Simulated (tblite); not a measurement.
## C3H6BClS: nudged elastic band

System: C3H6BClS, SMILES C=CB(Cl)SC.
Method: GFN2-xTB climbing-image nudged elastic band, gas phase (tblite 0.8.0).

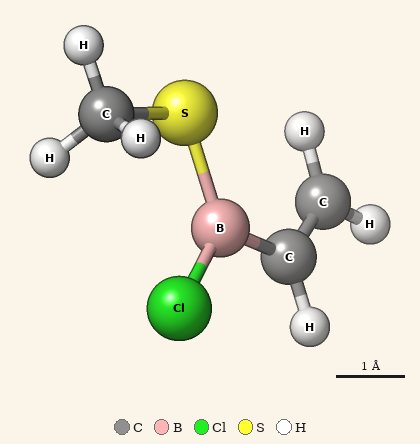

*The structure as given in the input (ball-and-stick view, seen at a tilt).*

Bond lengths as drawn: B–C 1.55 Å, B–Cl 1.73 Å, B–S 1.79 Å, C–C 1.33 Å, C–H 1.08 to 1.09 Å and C–S 1.82 Å.

## Input
```
{"job": {"xc": "GFN2-xTB", "basis": "xTB", "kind": "neb"}, "charge": 0, "multiplicity": 1}
C     -2.468371    -0.599188     0.115622
C     -1.727801     0.348316    -0.457815
B     -0.185846     0.462775    -0.329497
Cl     0.644073     1.727941    -1.177432
S      0.723902    -0.698548     0.684482
C      2.455587    -0.152148     0.503817
H     -3.539196    -0.645738     0.000614
H     -2.016199    -1.366111     0.724186
H     -2.241160     1.090991    -1.059749
H      3.057457    -0.808523     1.122984
H      2.752339    -0.236063    -0.536721
H      2.546412     0.875610     0.840157
```

The first line tells a small driver script what to run in tblite; the rest is the geometry in Å.

Run on 1 CPU thread, shared host.

Launch command:
```bash
OMP_NUM_THREADS=1 python <driver script> task.json out
```

## Output
```
image   E - E0 / eV
  0       0.0000
  1       0.1018
  2       0.3212
  3       0.5270
  4       0.3505
  5       0.1557
  6       0.1334
```

## Summary

```tsv
quantity	value
outcome	converged
forward barrier	0.527 eV
wall time	1.6 s
peak memory	0.19 GiB
```

Hardware: one thread of Arm Neoverse V2. The machine was shared with other jobs.
